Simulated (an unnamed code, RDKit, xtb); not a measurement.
# Isomers of C3H6BF3Si, a sample narrowed down, part 3 of 3

Which of a sample of isomers of C3H6BF3Si is the most stable in the gas at 298.15 K, and what are its properties? The sample is small against all isomers, and the most stable one of this formula need not be in it.

xtb, the unnamed code and PySCF; isolated molecules. Earlier steps stand in the parts before.

**7. Vibrations and thermal terms**

The lowest few in one piece go on as finalists. In this search the thermal terms come from GFN2-xTB at its own nearest minimum. The first, c996c:

start.xyz reads:

```xyz
14
c996c
C     -0.097140     0.071779     0.106852
C      0.488415     1.485312     0.473292
C      0.487073     1.444436     2.038866
B      0.941063    -1.059248    -0.075834
F      0.653056    -2.192410    -0.702442
F      2.170831    -0.959453     0.421791
F     -0.503160    -1.305692     2.739910
Si    -0.766117     0.061048     1.886729
H     -0.857909     0.045392    -0.686916
H      1.484222     1.672305     0.043046
H     -0.182889     2.276873     0.107553
H      1.445631     1.058274     2.420204
H      0.254563     2.387087     2.552887
H     -2.208551     0.387280     2.036247
```

The run is started by

```sh
$ xtb start.xyz --gfn 2 --ohess tight
```

Output, cut to the lines that bear on the results:

```text
[...]
         ::                     SUMMARY                     ::
         :::::::::::::::::::::::::::::::::::::::::::::::::::::
         :: total energy             -26.783824455488 Eh    ::
         :: gradient norm              0.000210475068 Eh/a0 ::
         :: HOMO-LUMO gap              4.754370000520 eV    ::
         ::.................................................::
         :: SCC energy               -26.980150096438 Eh    ::
         :: -> isotropic ES            0.084637402994 Eh    ::
         :: -> anisotropic ES         -0.000813031205 Eh    ::
         :: -> anisotropic XC         -0.001411343529 Eh    ::
         :: -> dispersion             -0.009207224375 Eh    ::
         :: repulsion energy           0.196325640951 Eh    ::
         :: add. restraining           0.000000000000 Eh    ::
         :: total charge               0.000000000000 e     ::
         :::::::::::::::::::::::::::::::::::::::::::::::::::::
[...]
          | TOTAL ENERGY              -26.783824455489 Eh   |
          | TOTAL ENTHALPY            -26.681719012430 Eh   |
          | TOTAL FREE ENERGY         -26.726877108914 Eh   |
          | GRADIENT NORM               0.000210433538 Eh/α |
[...]
```

**8. Zero-point energy and free-energy terms**

As xtb prints them, at 298.15 K, with its own treatment of low modes:

| label | SMILES | spin | lowest mode (cm⁻¹) | zero-point (kcal/mol) | G − E (kcal/mol) |
| --- | --- | --- | --- | --- | --- |
| c996c | FB(F)[C@@H]1CC[Si@@H]1F | singlet | 31 | 57.7 | 35.7 |
| c352b | FB(F)[C@@H]1CC[Si@H]1F | singlet | 45 | 57.7 | 35.7 |
| c274a | C/C(=C/[SiH2]F)B(F)F | singlet | 41 | 54.8 | 32.2 |
| c673d | C=C(CB(F)F)[SiH2]F | singlet | 19 | 54.6 | 32.0 |

**9. Last filter: a higher level**

Single points at CCSD(T)/def2-SVP + MP2/def2-TZVPP - MP2/def2-SVP on the refined geometries decide the order.

c996c, CCSD(T)/def2-SVP:

input.yaml reads:

```yaml
crystal:
  periodic: [false, false, false]
  atoms:
    - {symbol: C, position_ang: [-0.097140, 0.071779, 0.106852]}
    - {symbol: C, position_ang: [0.488415, 1.485312, 0.473292]}
    - {symbol: C, position_ang: [0.487073, 1.444436, 2.038866]}
    - {symbol: B, position_ang: [0.941063, -1.059248, -0.075834]}
    - {symbol: F, position_ang: [0.653056, -2.192410, -0.702442]}
    - {symbol: F, position_ang: [2.170831, -0.959453, 0.421791]}
    - {symbol: F, position_ang: [-0.503160, -1.305692, 2.739910]}
    - {symbol: Si, position_ang: [-0.766117, 0.061048, 1.886729]}
    - {symbol: H, position_ang: [-0.857909, 0.045392, -0.686916]}
    - {symbol: H, position_ang: [1.484222, 1.672305, 0.043046]}
    - {symbol: H, position_ang: [-0.182889, 2.276873, 0.107553]}
    - {symbol: H, position_ang: [1.445631, 1.058274, 2.420204]}
    - {symbol: H, position_ang: [0.254563, 2.387087, 2.552887]}
    - {symbol: H, position_ang: [-2.208551, 0.387280, 2.036247]}
basis:
  gaussian: {orbitals: def2-SVP}
correlation: {method: ccsd_t, frozen_orbitals: {H: 0, Si: 5, C: 1, F: 1, B: 1}}
```

The run is started by

```sh
$ dft run input.yaml --threads 4 --pin off --max-ram 7830MiB --events-out events.jsonl --progress --plain --runs-dir runs
```

Output, cut to the lines that bear on the results:

```text
Warning: RAYON_NUM_THREADS=4 ignored (pool sized by the plan → 4); use --threads N
Functional definition: HF
  name "HF"
[...]
1439 factors; integrals over basis functions are off by at most 1.3e-3 eV
[...]
mean field -19831.24192183 eV, -728.7846985288 hartree, gradient 7.2e-7 eV, S^2 0.000000; 0 other end points of the search recorded, 0 dependent functions left out
12 core orbitals not correlated: weight in the atoms' cores, before any rotation towards them, 1.000 or more for the frozen orbitals, at most 0.000 for the correlated occupied ones
reference -19831.24192183 eV, -728.7846985288 hartree; 23, 23 occupied and 111, 111 virtual orbitals, 1439 factors
second order -30.98237529 eV of doubles, -0.00000000 eV of singles
cycle   1  -31.50221436 eV  change   -5.2e-1 eV  update   1.2e-1
[...]
cycle   9  -32.36277067 eV  change   -3.5e-6 eV  update   1.3e-5
perturbative correction -0.81050813 eV, -0.0297856244 hartree
Total energy: -19864.41520064 eV, -730.0037940392 hartree
```

Wall time 38 s (4 threads of Arm Neoverse V2, shared host); peak memory 1.3 GiB.

**10. c996c at MP2/def2-TZVPP**

input.yaml, as its differences from that of step 9:

```diff
@@ -1 +1,3 @@
+basis:
+  gaussian: {orbitals: def2-TZVPP}
 crystal:
@@ -17,4 +19,2 @@
     - {symbol: H, position_ang: [-2.208551, 0.387280, 2.036247]}
-basis:
-  gaussian: {orbitals: def2-SVP}
-correlation: {method: ccsd_t, frozen_orbitals: {H: 0, Si: 5, C: 1, F: 1, B: 1}}
+correlation: {method: mp2, frozen_orbitals: {H: 0, Si: 5, C: 1, F: 1, B: 1}}
```

The run is started by

```sh
$ dft run input.yaml --threads 4 --pin off --max-ram 7830MiB --events-out events.jsonl --progress --plain --runs-dir runs
```

Output, cut to the lines that bear on the results:

```text
Warning: RAYON_NUM_THREADS=4 ignored (pool sized by the plan → 4); use --threads N
Functional definition: HF
  name "HF"
[...]
2094 factors; integrals over basis functions are off by at most 9.5e-4 eV
[...]
mean field -19848.69885456 eV, -729.4262289738 hartree, gradient 2.4e-6 eV, S^2 0.000000; 0 other end points of the search recorded, 0 dependent functions left out
12 core orbitals not correlated: weight in the atoms' cores, before any rotation towards them, 1.000 or more for the frozen orbitals, at most 0.000 for the correlated occupied ones
reference -19848.69885456 eV, -729.4262289738 hartree; 23, 23 occupied and 308, 308 virtual orbitals, 2094 factors
second order -39.72578824 eV of doubles, -0.00000000 eV of singles
Total energy: -19888.42464280 eV, -730.8861247647 hartree
```

Run time: 9 s. Hardware: 4 threads of Arm Neoverse V2, shared host; peak memory 1.3 GiB.

**11. c352b at CCSD(T)/def2-SVP**

input.yaml reads:

```yaml
basis:
  gaussian: {orbitals: def2-SVP}
crystal:
  periodic: [false, false, false]
  atoms:
    - symbol: C
      position_ang: [-0.673142, -1.164824, 0.828514]
    - symbol: C
      position_ang: [-1.169128, -0.853350, -0.627034]
    - symbol: C
      position_ang: [-1.955342, 0.487041, -0.433979]
    - symbol: B
      position_ang: [0.755976, -1.696036, 1.059417]
    - symbol: F
      position_ang: [1.116433, -2.309602, 2.180118]
    - symbol: F
      position_ang: [1.719452, -1.509314, 0.161533]
    - symbol: F
      position_ang: [-1.800252, 1.055618, 2.518898]
    - symbol: Si
      position_ang: [-0.984443, 0.684906, 1.157492]
    - symbol: H
      position_ang: [-1.422012, -1.725902, 1.411493]
    - symbol: H
      position_ang: [-0.304978, -0.702514, -1.291770]
    - symbol: H
      position_ang: [-1.773052, -1.666954, -1.057649]
    - symbol: H
      position_ang: [-1.884112, 1.219463, -1.250158]
    - symbol: H
      position_ang: [-3.020328, 0.297554, -0.223113]
    - symbol: H
      position_ang: [0.218188, 1.558489, 1.131291]
magnetization: {spin_polarized: false}
correlation: {method: ccsd_t, frozen_orbitals: {H: 0, Si: 5, C: 1, F: 1, B: 1}}
```

The run is started by

```sh
$ dft run input.yaml --threads 4 --pin off --max-ram 7830MiB --events-out events.jsonl --progress --plain --runs-dir runs
```

Output, cut to the lines that bear on the results:

```text
Warning: RAYON_NUM_THREADS=4 ignored (pool sized by the plan → 4); use --threads N
Functional definition: HF
  name "HF"
[...]
1439 factors; integrals over basis functions are off by at most 1.1e-3 eV
[...]
mean field -19831.23756525 eV, -728.7845384274 hartree, gradient 7.4e-7 eV, S^2 0.000000; 0 other end points of the search recorded, 0 dependent functions left out
12 core orbitals not correlated: weight in the atoms' cores, before any rotation towards them, 1.000 or more for the frozen orbitals, at most 0.000 for the correlated occupied ones
reference -19831.23756525 eV, -728.7845384274 hartree; 23, 23 occupied and 111, 111 virtual orbitals, 1439 factors
second order -30.95493266 eV of doubles, -0.00000000 eV of singles
cycle   1  -31.48203922 eV  change   -5.3e-1 eV  update   1.2e-1
[...]
cycle   9  -32.33996898 eV  change    5.2e-6 eV  update   1.7e-5
perturbative correction -0.80708613 eV, -0.0296598683 hartree
Total energy: -19864.38462036 eV, -730.0026702348 hartree
```

Wall time 38 s (4 threads of Arm Neoverse V2, shared host); peak memory 1.3 GiB.

For c274a, c673d the log finds that unrestricted Hartree-Fock orbitals lie lower, a sign to watch the closed-shell reference there.

**12. Free energies and the winner**

Energies in kcal/mol from c996c; G adds the thermal terms to the CCSD(T)/def2-SVP + MP2/def2-TZVPP - MP2/def2-SVP energy. The columns left of the relaxed level are at the tight-binding geometries.

| label | SMILES | spin | GFN2-xTB | HF/STO-3G | r2SCAN-D4/def2-SVP | B3LYP-D3(BJ)/def2-SVP | HF/def2-SVP | MP2/def2-SVP | CCSD(T)/def2-SVP + MP2/def2-TZVPP - MP2/def2-SVP | G | share at equilibrium | T1 |
| --- | --- | --- | --- | --- | --- | --- | --- | --- | --- | --- | --- | --- |
| c996c | FB(F)[C@@H]1CC[Si@@H]1F | singlet | 0.0 | 0.0 | 0.0 | 0.0 | 0.0 | 0.0 | 0.0 | 0.0 | 54.7 % | 0.012 |
| c352b | FB(F)[C@@H]1CC[Si@H]1F | singlet | -0.1 | -0.1 | 0.1 | 0.7 | 0.1 | 0.7 | 0.1 | 0.1 | 45.3 % | 0.012 |
| c274a | C/C(=C/[SiH2]F)B(F)F | singlet | 1.0 | 24.2 | 8.2 | 6.7 | 2.6 | 9.4 | 8.0 | 4.4 | < 0.1 % | 0.012 |
| c673d | C=C(CB(F)F)[SiH2]F | singlet | 5.2 | 29.3 | 12.6 | 9.1 | 5.4 | 11.3 | 11.1 | 7.4 | < 0.1 % | 0.012 |

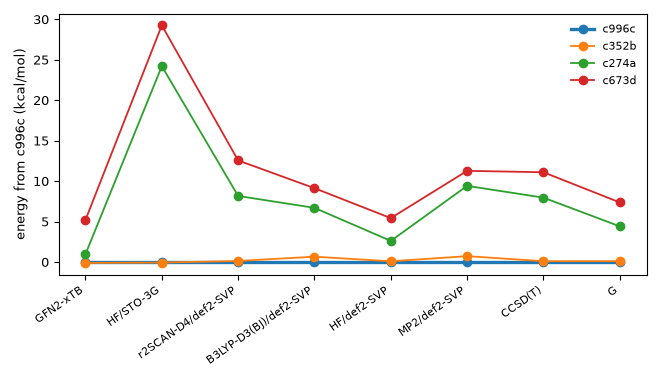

The finalists at each level, measured from c996c.

Lowest found: c996c, `FB(F)[C@@H]1CC[Si@@H]1F`, a singlet. Bond lengths: C1–C2 1.573 Å, C2–C3 1.566 Å, C1–B4 1.546 Å, B4–F5 1.327 Å, B4–F6 1.330 Å, C1–Si8 1.901 Å, C3–Si8 1.873 Å, F7–Si8 1.632 Å, C1–H9 1.100 Å, C2–H10 1.101 Å, C2–H11 1.100 Å, C3–H12 1.102 Å, C3–H13 1.099 Å, Si8–H14 1.486 Å. Some angles: C1–C2–C3 102.1°, C2–C1–B4 115.8°, C2–C1–Si8 85.3°, B4–C1–Si8 110.0°, C2–C3–Si8 86.5°, C1–B4–F5 122.3°, C1–B4–F6 121.4°, F5–B4–F6 116.2°, C1–Si8–C3 80.6°, C1–Si8–F7 115.9°.

```xyz
14

C    -0.0971    0.0718    0.1069
C     0.4884    1.4853    0.4733
C     0.4871    1.4444    2.0389
B     0.9411   -1.0592   -0.0758
F     0.6531   -2.1924   -0.7024
F     2.1708   -0.9595    0.4218
F    -0.5032   -1.3057    2.7399
Si   -0.7661    0.0610    1.8867
H    -0.8579    0.0454   -0.6869
H     1.4842    1.6723    0.0430
H    -0.1829    2.2769    0.1076
H     1.4456    1.0583    2.4202
H     0.2546    2.3871    2.5529
H    -2.2086    0.3873    2.0362
```

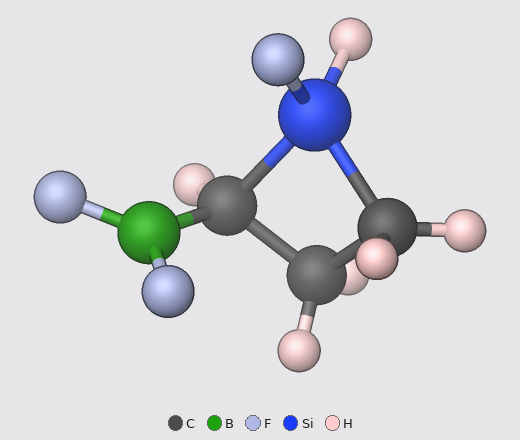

The lowest structure found, seen from a chosen angle (carbon dark grey, boron green, fluorine light blue, silicon blue, hydrogen pink).

**13. Results**

This closing draws on all 3 parts.

```
                                 quantity                                                                    value
                   lowest structure found                                         FB(F)[C@@H]1CC[Si@@H]1F, singlet
                            next finalist                FB(F)[C@@H]1CC[Si@H]1F, singlet, 0.1 kcal/mol higher in G
share at equilibrium, among the finalists                                                                   54.7 %
                                   funnel  29 starts, 18 minima at GFN2-xTB, 8 screening runs, 4 relaxed, 4 ranked
```

**Reading.** `FB(F)[C@@H]1CC[Si@@H]1F` comes out lowest. The next finalist is drawn with the same bonds. At 0.1 kcal/mol the two aren't resolved. GFN2-xTB, HF/STO-3G, r2SCAN-D4/def2-SVP, B3LYP-D3(BJ)/def2-SVP, HF/def2-SVP and MP2/def2-SVP already put its bonding pattern lowest among the structures in one piece. One minimum inside the window was never screened. Lowest found is not proven lowest: the search is finite, and each finalist counts with one conformer. Only 12 drawn patterns were tried, so whole families of isomers are missing, and the result ranks this sample alone. The lowest isomer need not be the one that is made and kept in a bottle, which depends on barriers.
